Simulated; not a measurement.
**Geometry relaxation, with input and output: BSiH₃OF**

The run: geometry relaxation of BSiH₃OF, multiplicity 2. Method and program: PBE0/def2-SVP, UKS.

Figures and captions count atoms from 1; the log counts them from 0 in places.

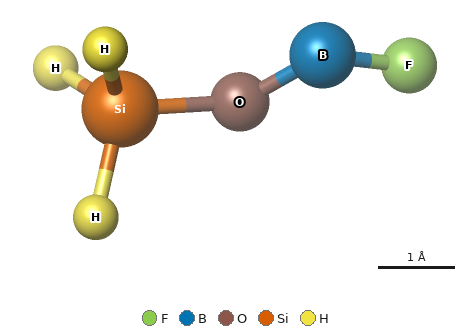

Figure 1. The structure as given in the input (ball-and-stick view, seen at a tilt).

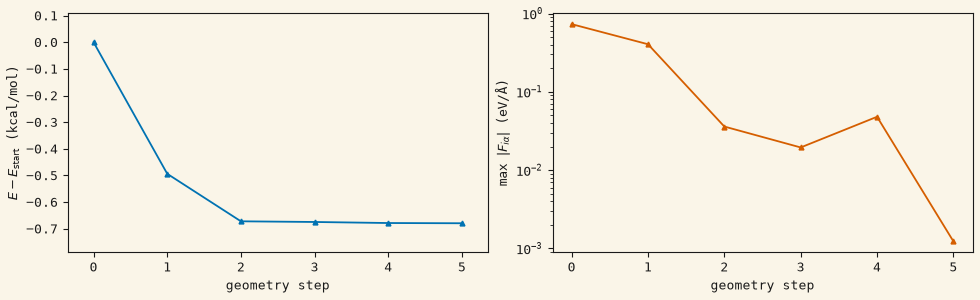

Figure 2. Progress of the relaxation, step by step (the first geometry is step 0 here and step 1 in the log).

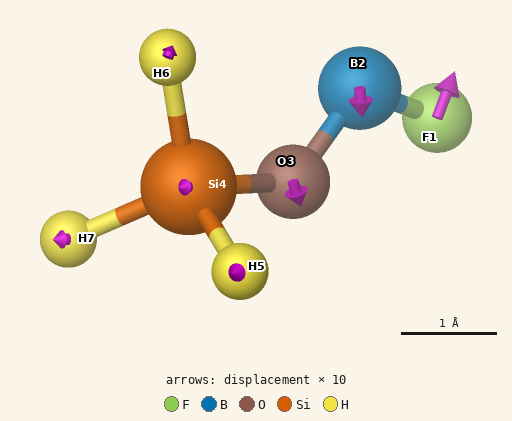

Figure 3. The starting structure with the displacements as pink arrows, magnified 10 times (ball-and-stick view, seen at a tilt). The two geometries are laid on each other by the best rigid fit. The atom that moves furthest after the best rigid fit is F1 (0.054 Å). By element the largest moves are F 0.054 Å, B 0.033 Å, O 0.031 Å, H 0.020 Å, Si 0.016 Å. Among the contacts that change: O3–Si4 1.655 → 1.686 Å, F1–B2 1.324 → 1.316 Å, B2–O3 1.342 → 1.334 Å, Si4–H5 1.481 → 1.487 Å. Among the angles that change: F1–B2–O3 118.3° → 121.8°. The energy falls by 0.68 kcal/mol in 5 geometry steps. Largest force component: 0.73 eV/Å at the start, 0.0012 eV/Å at the end. (Atoms are counted from 1 in the order of the input.)

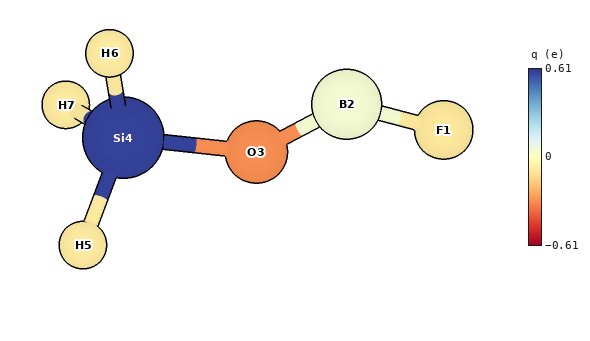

Figure 4. Mulliken charges, as the colour of each atom (ball-and-stick view, seen at a tilt; atoms are numbered from 1 in the order of the input). By element: F −0.09, B +0.04, O −0.30, Si +0.58 and H −0.08 to −0.07 e.

The input that produced these results follows, with the program's output.

Input file:
```yaml
crystal:
  periodic: [false, false, false]
  atoms:
    - {symbol: F, position_ang: [-1.599400, -1.699200, 1.426100]}
    - {symbol: B, position_ang: [-0.685400, -0.787600, 1.133000]}
    - {symbol: O, position_ang: [-0.487500, -0.477100, -0.157600]}
    - {symbol: Si, position_ang: [0.521000, 0.572800, -0.945400]}
    - {symbol: H, position_ang: [-0.317100, 1.531000, -1.702400]}
    - {symbol: H, position_ang: [1.370700, 1.295700, 0.034600]}
    - {symbol: H, position_ang: [1.365000, -0.214300, -1.873700]}
basis:
  gaussian:
    orbitals: def2-SVP
hamiltonian:
  xc: pbe0
relax: {}
magnetization:
  spin_polarized: true
  initial_magnetization: 1
```

Launch command:
```bash
dft run in.yaml --threads 1 --pin off --max-ram 3480MiB --events-out events.jsonl --progress --plain --runs-dir runs
```

What the program printed:
```
The last accepted step is kept in runs//last_step.txt (removed where the run ends without a failure and the disk answers)
Functional definition: PBE0
  name "PBE0"
  parameter a = 0.25
  parameter kappa = 0.804
  parameter beta = 0.06672455060314922
  exchange = (1 - a)*pbe_x(kappa = kappa, mu = beta*pi^2/3) + a*exact_x
  correlation = pbe_c(beta = beta)
785 factors; integrals over basis functions are off by at most 2.8e-4 eV
mean field evaluation 1: about -13348.7868 eV, gradient 3.2e1 eV
mean field evaluation 2: about -13342.4916 eV, gradient 5.3e1 eV
mean field evaluation 4: about -13352.3072 eV, gradient 2.8e0 eV
mean field evaluation 8: about -13352.3724 eV, gradient 9.2e-2 eV
mean field evaluation 16: about -13352.3725 eV, gradient 2.8e-5 eV
mean field -13352.37247726 eV, -490.6906379762 hartree, gradient 2.8e-5 eV, S^2 0.752131; 0 other end points of the search recorded, 0 dependent functions left out
the calculation of the forces begins
reference -13352.37250381 eV, -490.6906389519 hartree; 20, 19 occupied and 55, 56 virtual orbitals, 785 factors
relax step   1: F+E_penalty+E_count = -13352.37247726 eV  Δ(F+E_penalty+E_count) = +0.000e0 eV  max|allowed force component| = 7.319e-1 eV/Å  Δτ_max = 0.0000 Å  (28 SCF iters, accepted)
these checks for a lower state are left out or cut short: starts, cluster_reference, orbital_swaps, neighbouring_geometries, increment
785 factors; integrals over basis functions are off by at most 2.8e-4 eV
mean field -13352.39389486 eV, -490.6914250585 hartree, gradient 1.7e-5 eV, S^2 0.752124; 0 other end points of the search recorded, 0 dependent functions left out
the calculation of the forces begins
reference -13352.39392143 eV, -490.6914260348 hartree; 20, 19 occupied and 55, 56 virtual orbitals, 785 factors
relax step   2: F+E_penalty+E_count = -13352.39389486 eV  Δ(F+E_penalty+E_count) = -2.142e-2 eV  max|allowed force component| = 4.052e-1 eV/Å  Δτ_max = 0.0240 Å  (33 SCF iters, accepted)
these checks for a lower state are left out or cut short: starts, cluster_reference, orbital_swaps, neighbouring_geometries, increment
785 factors; integrals over basis functions are off by at most 2.9e-4 eV
mean field -13352.40162677 eV, -490.6917092009 hartree, gradient 1.8e-5 eV, S^2 0.752120; 0 other end points of the search recorded, 0 dependent functions left out
the calculation of the forces begins
reference -13352.40165333 eV, -490.6917101772 hartree; 20, 19 occupied and 55, 56 virtual orbitals, 785 factors
relax step   3: F+E_penalty+E_count = -13352.40162677 eV  Δ(F+E_penalty+E_count) = -7.732e-3 eV  max|allowed force component| = 3.603e-2 eV/Å  Δτ_max = 0.0187 Å  (33 SCF iters, accepted)
these checks for a lower state are left out or cut short: starts, cluster_reference, orbital_swaps, neighbouring_geometries, increment
785 factors; integrals over basis functions are off by at most 2.9e-4 eV
mean field evaluation 32: about -13352.3598 eV, gradient 2.3e-1 eV
mean field -13352.40173604 eV, -490.6917132164 hartree, gradient 1.5e-5 eV, S^2 0.752121; 0 other end points of the search recorded, 0 dependent functions left out
the calculation of the forces begins
reference -13352.40176258 eV, -490.6917141920 hartree; 20, 19 occupied and 55, 56 virtual orbitals, 785 factors
relax step   4: F+E_penalty+E_count = -13352.40173604 eV  Δ(F+E_penalty+E_count) = -1.093e-4 eV  max|allowed force component| = 1.948e-2 eV/Å  Δτ_max = 0.0043 Å  (25 SCF iters, accepted)
these checks for a lower state are left out or cut short: starts, cluster_reference, orbital_swaps, neighbouring_geometries, increment
785 factors; integrals over basis functions are off by at most 2.9e-4 eV
mean field -13352.40190608 eV, -490.6917194652 hartree, gradient 1.8e-5 eV, S^2 0.752127; 0 other end points of the search recorded, 0 dependent functions left out
the calculation of the forces begins
reference -13352.40193258 eV, -490.6917204391 hartree; 20, 19 occupied and 55, 56 virtual orbitals, 785 factors
relax step   5: F+E_penalty+E_count = -13352.40190608 eV  Δ(F+E_penalty+E_count) = -1.700e-4 eV  max|allowed force component| = 4.802e-2 eV/Å  Δτ_max = 0.0139 Å  (33 SCF iters, accepted)
these checks for a lower state are left out or cut short: starts, cluster_reference, orbital_swaps, neighbouring_geometries, increment
785 factors; integrals over basis functions are off by at most 2.9e-4 eV
mean field -13352.40194427 eV, -490.6917208687 hartree, gradient 1.3e-5 eV, S^2 0.752125; 0 other end points of the search recorded, 0 dependent functions left out
the calculation of the forces begins
reference -13352.40197076 eV, -490.6917218424 hartree; 20, 19 occupied and 55, 56 virtual orbitals, 785 factors
relax step   6: F+E_penalty+E_count = -13352.40194427 eV  Δ(F+E_penalty+E_count) = -3.819e-5 eV  max|allowed force component| = 1.232e-3 eV/Å  Δτ_max = 0.0018 Å  (25 SCF iters, accepted)
785 factors; integrals over basis functions are off by at most 2.9e-4 eV
mean field evaluation 64: about -13352.4019 eV, gradient 2.1e-3 eV
mean field -13352.40194427 eV, -490.6917208687 hartree, gradient 1.3e-5 eV, S^2 0.752125; 1 other end points of the search recorded, 0 dependent functions left out
the calculation of the forces begins
reference -13352.40197076 eV, -490.6917218424 hartree; 20, 19 occupied and 55, 56 virtual orbitals, 785 factors
Total energy: -13352.40197076 eV, -490.6917218424 hartree
Atom 0 at    -1.593760    -1.698233     1.479347 Å, force    -0.000965    -0.001232     0.000521 eV/Å
Atom 1 at    -0.702624    -0.803862     1.109355 Å, force     0.000717     0.000721     0.000732 eV/Å
Atom 2 at    -0.507695    -0.493936    -0.173831 Å, force     0.000506     0.000711    -0.000806 eV/Å
Atom 3 at     0.530314     0.582691    -0.953233 Å, force     0.000568     0.000777    -0.000727 eV/Å
Atom 4 at    -0.310462     1.546589    -1.712069 Å, force     0.000854    -0.000818     0.000148 eV/Å
Atom 5 at     1.371620     1.295530     0.048652 Å, force    -0.000840    -0.000845    -0.000345 eV/Å
Atom 6 at     1.379908    -0.207480    -1.883620 Å, force    -0.000839     0.000686     0.000478 eV/Å
Dipole moment:     0.240051     0.253913    -0.233875 e Å
```

Trajectory as extended XYZ (Å, eV, eV/Å), 6 frames, from step=1 to step=6:
```
7
Properties=species:S:1:pos:R:3:forces:R:3 step=1 energy=-13352.37248
F    -1.5994   -1.6992    1.4261    0.2685   0.2379   0.2386
B    -0.6854   -0.7876    1.1330   -0.4752  -0.4125  -0.5171
O    -0.4875   -0.4771   -0.1576   -0.3580  -0.4139   0.7319
Si    0.5210    0.5728   -0.9454    0.4880   0.5044  -0.3566
H    -0.3171    1.5310   -1.7024   -0.0714   0.0847  -0.0754
H     1.3707    1.2957    0.0346    0.0743   0.0649   0.0685
H     1.3650   -0.2143   -1.8737    0.0738  -0.0655  -0.0898
7
Properties=species:S:1:pos:R:3:forces:R:3 step=2 energy=-13352.39389
F    -1.6027   -1.7045    1.4493    0.1483   0.1344   0.0986
B    -0.6980   -0.7993    1.1262   -0.2322  -0.2002  -0.2675
O    -0.4935   -0.4827   -0.1585   -0.2146  -0.2450   0.4052
Si    0.5253    0.5771   -0.9469    0.3107   0.3229  -0.2406
H    -0.3138    1.5383   -1.7095   -0.0253   0.0113  -0.0060
H     1.3783    1.3030    0.0352    0.0035   0.0015   0.0198
H     1.3717   -0.2105   -1.8812    0.0096  -0.0248  -0.0095
7
Properties=species:S:1:pos:R:3:forces:R:3 step=3 energy=-13352.40163
F    -1.6012   -1.7047    1.4680   -0.0134  -0.0139   0.0102
B    -0.7066   -0.8069    1.1161    0.0225   0.0229  -0.0154
O    -0.4981   -0.4866   -0.1622   -0.0360  -0.0356   0.0113
Si    0.5324    0.5846   -0.9536    0.0175   0.0161   0.0082
H    -0.3157    1.5440   -1.7104    0.0098  -0.0031  -0.0062
H     1.3792    1.3034    0.0395    0.0029   0.0032  -0.0034
H     1.3772   -0.2125   -1.8827   -0.0032   0.0104  -0.0048
7
Properties=species:S:1:pos:R:3:forces:R:3 step=4 energy=-13352.40174
F    -1.6015   -1.7052    1.4707   -0.0001  -0.0001   0.0004
B    -0.7071   -0.8076    1.1161    0.0094   0.0081   0.0089
O    -0.5001   -0.4884   -0.1624   -0.0090  -0.0066  -0.0195
Si    0.5323    0.5844   -0.9522    0.0029   0.0029  -0.0001
H    -0.3122    1.5432   -1.7129   -0.0047   0.0035   0.0040
H     1.3796    1.3038    0.0399   -0.0023  -0.0025   0.0030
H     1.3763   -0.2088   -1.8847    0.0038  -0.0053   0.0032
7
Properties=species:S:1:pos:R:3:forces:R:3 step=5 energy=-13352.40191
F    -1.5950   -1.6992    1.4795    0.0048   0.0046  -0.0042
B    -0.7032   -0.8048    1.1108    0.0068   0.0114  -0.0480
O    -0.5071   -0.4937   -0.1731   -0.0046  -0.0079   0.0438
Si    0.5306    0.5830   -0.9534   -0.0047  -0.0057   0.0052
H    -0.3100    1.5467   -1.7128   -0.0007  -0.0009   0.0018
H     1.3722    1.2962    0.0479   -0.0008  -0.0008  -0.0004
H     1.3799   -0.2069   -1.8843   -0.0008  -0.0007   0.0019
7
Properties=species:S:1:pos:R:3:forces:R:3 step=6 energy=-13352.40194
F    -1.5938   -1.6982    1.4793   -0.0010  -0.0012   0.0005
B    -0.7026   -0.8039    1.1094    0.0007   0.0007   0.0007
O    -0.5077   -0.4939   -0.1738    0.0005   0.0007  -0.0008
Si    0.5303    0.5827   -0.9532    0.0006   0.0008  -0.0007
H    -0.3105    1.5466   -1.7121    0.0009  -0.0008   0.0001
H     1.3716    1.2955    0.0487   -0.0008  -0.0008  -0.0003
H     1.3799   -0.2075   -1.8836   -0.0008   0.0007   0.0005
```

Key numbers:

- outcome: converged
- total energy: −490.691722 hartree
- basis functions: 75
- largest force: 0.002 eV/Å
- ⟨S²⟩: 0.752
- SCF solution under orbital rotations: stable
- dipole moment: 2.02 D
- hardware: 1 thread of Intel Xeon (Granite Rapids), 32 GiB of memory available, shared host
- wall time: 16 s
- peak memory: 0.2 GiB
